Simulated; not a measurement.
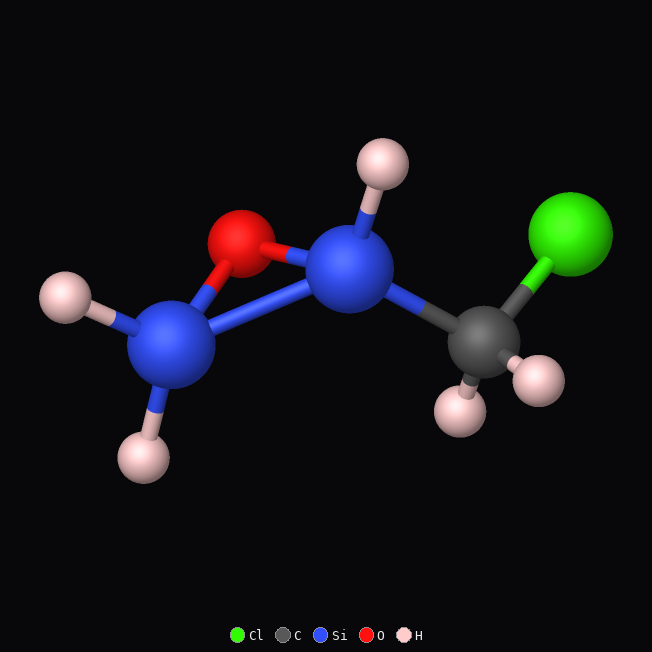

Simulated data, not a measurement (program: the program).

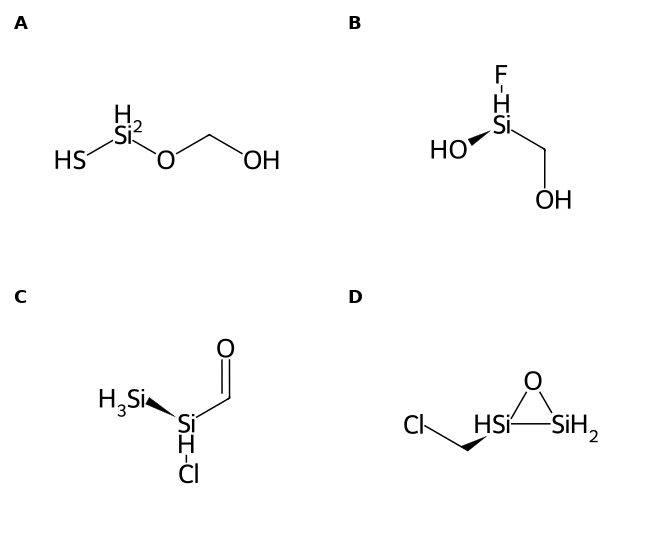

### The first picture shows one of the molecules drawn in the second. Which?

D, `ClC[Si@H]1O[SiH2]1`.

Timing: 4 timed runs behind this (inputs of 10 to 11 atoms) needed 8 to 44 s of wall time each, on 4 threads of Arm Neoverse V1 or Arm Neoverse V2. The hosts were shared, and the program was a development build.
